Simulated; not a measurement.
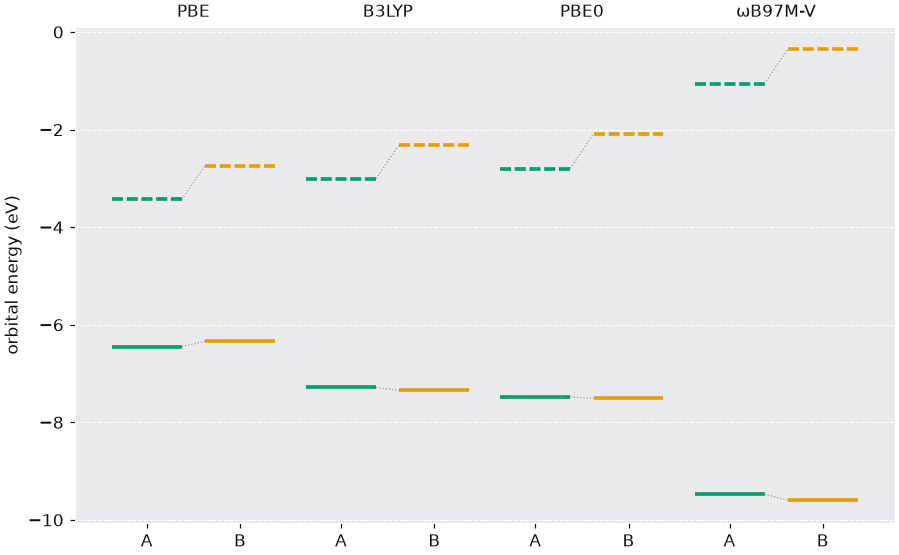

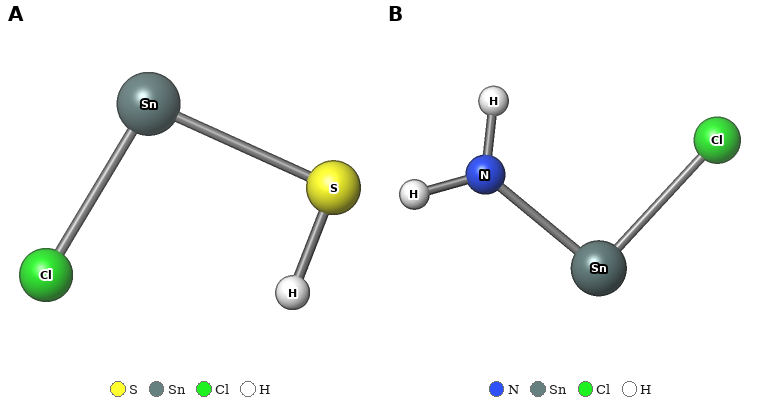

One change: A, SnHSCl (SMILES [SH][Sn][Cl]), becomes B, SnNH₂Cl (SMILES [NH2][Sn][Cl]). SH on Sn is replaced by NH₂. HOMO (solid) and LUMO (dashed) computed in def2-TZVPP at PBE0-D4/def2-TZVP geometries, both minima by their frequencies, gas phase.

What does the change do to HOMO and LUMO?

PBE: the HOMO rises by 0.11 eV, the LUMO rises by 0.69 eV, and the separation goes from 3.02 to 3.60 eV. B3LYP: the HOMO falls by 0.06 eV, the LUMO rises by 0.70 eV, and the separation goes from 4.28 to 5.04 eV. PBE0: the HOMO falls by 0.03 eV, the LUMO rises by 0.71 eV, and the separation goes from 4.68 to 5.43 eV. ωB97M-V: the HOMO falls by 0.13 eV, the LUMO rises by 0.71 eV, and the separation goes from 8.42 to 9.25 eV.

Do the functionals agree on the effect?

Not on every direction; the HOMO shift lies between −0.13 and 0.11 eV and the LUMO shift between 0.69 and 0.71 eV, while the separations themselves differ by up to 5.6 eV between functionals.

Caveats: core potentials past krypton; spin-orbit coupling is left out, and with Sn it can shift these values.
